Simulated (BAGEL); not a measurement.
# C2H4ClS− (SMILES CS[CH-]Cl) at RI-MP2/def2-SVP (density fitting with qzvpp-jkfit)

What is the energy change on altering one bond length of C2H4ClS− at RI-MP2/def2-SVP (density fitting with qzvpp-jkfit)? 

Program for the calculation: BAGEL 1.2.2.

## Step 1: Starting point

The species is C2H4ClS− (8 atoms), typed as a singlet with charge -1. As SMILES, `CS[CH-]Cl`. The coordinates come from a GFN2-xTB relaxation.

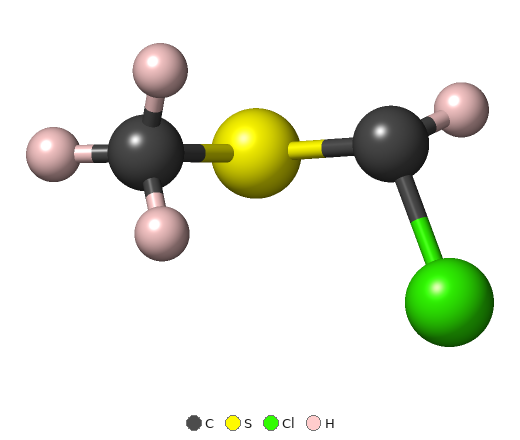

The structure, seen from a chosen angle (carbon dark grey, sulfur yellow, chlorine green, hydrogen pink).

## Step 2: The energy at RI-MP2/def2-SVP (density fitting with qzvpp-jkfit)

File calc.json:

```json
{ "bagel" : [

{
  "title" : "molecule",
  "basis" : "svp",
  "df_basis" : "qzvpp-jkfit",
  "angstrom" : true,
  "geometry" : [
    { "atom" : "C", "xyz" : [    0.233750,    1.143290,   -0.519040 ] },
    { "atom" : "S", "xyz" : [    1.023390,   -0.457740,   -0.104470 ] },
    { "atom" : "C", "xyz" : [   -0.264760,   -1.071100,    0.941630 ] },
    { "atom" : "Cl", "xyz" : [   -1.466110,   -2.095430,   -0.070010 ] },
    { "atom" : "H", "xyz" : [    0.913030,    1.711230,   -1.150220 ] },
    { "atom" : "H", "xyz" : [   -0.694040,    0.941630,   -1.046940 ] },
    { "atom" : "H", "xyz" : [    0.023150,    1.679880,    0.402370 ] },
    { "atom" : "H", "xyz" : [    0.231580,   -1.851760,    1.546690 ] }
  ]
},
{ "title" : "hf", "charge" : -1 },
{ "title" : "mp2", "charge" : -1, "ncore" : 12 }

]}
```

The run is started by

```
BAGEL_NUM_THREADS=1 BAGEL calc.json > calc.out
```

Output:

```text
* using 1 threads per process

  ===============================================================
  ===============================================================

  *** Geometry ***

  { "atom" : "C", "xyz" : [      0.441723,      2.160505,     -0.980843 ] },
  { "atom" : "S", "xyz" : [      1.933927,     -0.865003,     -0.197420 ] },
  { "atom" : "C", "xyz" : [     -0.500324,     -2.024086,      1.779423 ] },
  { "atom" : "Cl", "xyz" : [     -2.770546,     -3.959789,     -0.132300 ] },
  { "atom" : "H", "xyz" : [      1.725377,      3.233756,     -2.173601 ] },
  { "atom" : "H", "xyz" : [     -1.311546,      1.779423,     -1.978430 ] },
  { "atom" : "H", "xyz" : [      0.043747,      3.174513,      0.760369 ] },
  { "atom" : "H", "xyz" : [      0.437623,     -3.499319,      2.922821 ] },

  Number of auxiliary basis functions:      478

  Since a DF basis is specified, we compute 2- and 3-index integrals:
    o Being stored without compression. Storage requirement is 0.027 GB

  Number of basis functions:       84
  Number of electrons      :       49

    * METHOD: MOLECULE                             0.22

  *** RHF ***

  === Nuclear Repulsion ===
   197.0418206211

      * DIIS with orbital gradients will be used.

  === RHF iteration (svp) ===
      0       -934.59159525          0.01133174           0.07
      1       -934.67456554          0.00515945           0.06
      2       -934.68915421          0.00136324           0.06
      3       -934.69120075          0.00035220           0.07
      4       -934.69143381          0.00016622           0.06
      5       -934.69149811          0.00006806           0.06
      6       -934.69151710          0.00002563           0.06
      7       -934.69151905          0.00000838           0.07
      8       -934.69151925          0.00000305           0.06
      9       -934.69151927          0.00000150           0.06
     10       -934.69151927          0.00000057           0.06
     11       -934.69151927          0.00000026           0.06
     12       -934.69151927          0.00000010           0.07
     13       -934.69151927          0.00000004           0.06
     14       -934.69151927          0.00000001           0.06
     15       -934.69151927          0.00000001           0.06
    * SCF iteration converged.

    * Permanent dipole moment:
           (   -0.511895,    -0.577157,     0.692658) a.u.

    * METHOD: HF                                   1.20

  *** RHF ***

  === Nuclear Repulsion ===
   197.0418206211

      * DIIS with orbital gradients will be used.

  === RHF iteration (svp) ===
      0       -934.69151927          0.00000000           0.07
    * SCF iteration converged.

    * Permanent dipole moment:
           (   -0.511895,    -0.577156,     0.692658) a.u.

  === DF-MP2 calculation ===

    * freezing 12 orbitals
    * 3-index integral transformation done
    * assembly done

      MP2 correlation energy:   -0.5496569949      0.03

      MP2 total energy:       -935.2411762677

    * METHOD: MP2                                  0.17

  ===============================================================
```

Wall time 1.8 s (1 thread of AMD EPYC 7B13 (Zen 3), shared host); peak memory 0.12 GiB.

## Step 3: The distorted shape at the same level

File job.json:

```json
{ "bagel" : [

{
  "title" : "molecule",
  "basis" : "svp",
  "df_basis" : "qzvpp-jkfit",
  "angstrom" : true,
  "geometry" : [
    { "atom" : "C", "xyz" : [   -0.014429,    1.533633,   -0.821580 ] },
    { "atom" : "S", "xyz" : [    0.775211,   -0.067397,   -0.407010 ] },
    { "atom" : "C", "xyz" : [   -0.512939,   -0.680757,    0.639090 ] },
    { "atom" : "Cl", "xyz" : [   -1.714289,   -1.705087,   -0.372550 ] },
    { "atom" : "H", "xyz" : [    0.664851,    2.101573,   -1.452760 ] },
    { "atom" : "H", "xyz" : [   -0.942219,    1.331973,   -1.349480 ] },
    { "atom" : "H", "xyz" : [   -0.225029,    2.070223,    0.099830 ] },
    { "atom" : "H", "xyz" : [    0.231580,   -1.851760,    1.546690 ] }
  ]
},
{ "title" : "hf", "charge" : -1 },
{ "title" : "mp2", "charge" : -1, "ncore" : 12 }

]}
```

The run is started by

```
BAGEL_NUM_THREADS=1 BAGEL job.json > job.out
```

Output:

```text
* using 1 threads per process

  ===============================================================
  ===============================================================

  *** Geometry ***

  { "atom" : "C", "xyz" : [     -0.027267,      2.898146,     -1.552561 ] },
  { "atom" : "S", "xyz" : [      1.464936,     -0.127362,     -0.769137 ] },
  { "atom" : "C", "xyz" : [     -0.969314,     -1.286444,      1.207705 ] },
  { "atom" : "Cl", "xyz" : [     -3.239537,     -3.222147,     -0.704017 ] },
  { "atom" : "H", "xyz" : [      1.256386,      3.971397,     -2.745319 ] },
  { "atom" : "H", "xyz" : [     -1.780536,      2.517064,     -2.550148 ] },
  { "atom" : "H", "xyz" : [     -0.425243,      3.912154,      0.188651 ] },
  { "atom" : "H", "xyz" : [      0.437623,     -3.499319,      2.922821 ] },

  Number of auxiliary basis functions:      478

  Since a DF basis is specified, we compute 2- and 3-index integrals:
    o Being stored without compression. Storage requirement is 0.027 GB

  Number of basis functions:       84
  Number of electrons      :       49

    * METHOD: MOLECULE                             0.22

  *** RHF ***

  === Nuclear Repulsion ===
   194.8607271563

      * DIIS with orbital gradients will be used.

  === RHF iteration (svp) ===
      0       -934.52270611          0.01051737           0.07
      1       -934.59945569          0.00462573           0.07
      2       -934.61252955          0.00146226           0.07
      3       -934.61528325          0.00043843           0.07
      4       -934.61575883          0.00024178           0.07
      5       -934.61593734          0.00010405           0.06
      6       -934.61599003          0.00004022           0.06
      7       -934.61599666          0.00001421           0.06
      8       -934.61599744          0.00000650           0.08
      9       -934.61599756          0.00000282           0.06
     10       -934.61599758          0.00000134           0.06
     11       -934.61599758          0.00000059           0.06
     12       -934.61599758          0.00000023           0.06
     13       -934.61599758          0.00000009           0.06
     14       -934.61599758          0.00000004           0.06
     15       -934.61599758          0.00000001           0.06
     16       -934.61599758          0.00000001           0.06
    * SCF iteration converged.

    * Permanent dipole moment:
           (   -0.242732,    -1.079502,     1.264121) a.u.

    * METHOD: HF                                   1.28

  *** RHF ***

  === Nuclear Repulsion ===
   194.8607271563

      * DIIS with orbital gradients will be used.

  === RHF iteration (svp) ===
      0       -934.61599758          0.00000000           0.06
    * SCF iteration converged.

    * Permanent dipole moment:
           (   -0.242731,    -1.079503,     1.264121) a.u.

  === DF-MP2 calculation ===

    * freezing 12 orbitals
    * 3-index integral transformation done
    * assembly done

      MP2 correlation energy:   -0.5571684653      0.03

      MP2 total energy:       -935.1731660487

    * METHOD: MP2                                  0.17

  ===============================================================
```

It took 1.9 s on 1 thread of AMD EPYC 7B13 (Zen 3), shared host; peak memory 0.12 GiB.

## Step 4: Results

Level: RI-MP2/def2-SVP (density fitting with qzvpp-jkfit), 12 core orbitals frozen.

| quantity | value |
| --- | --- |
| first shape: total energy | -935.24118 Eh |
| first shape: correlation energy (12 core orbitals frozen) | -549.7 mEh |
| distorted shape: total energy | -935.17317 Eh |
| distorted shape: correlation energy (12 core orbitals frozen) | -557.2 mEh |
| energy change with the C3–H8 bond stretched from 1.105 to 1.658 Å | 1.851 eV |

**Reading.** One bond (distorted shape) is far stretched, which a spin-restricted single reference describes badly; perturbation theory on it can break down and give far too much correlation. With the C3–H8 bond stretched from 1.105 to 1.658 Å the energy rises by 1.85 eV (179 kJ/mol). The first shape isn't relaxed at this level, so the change isn't measured from a minimum. A restricted reference can't describe the breaking bond well at this length.
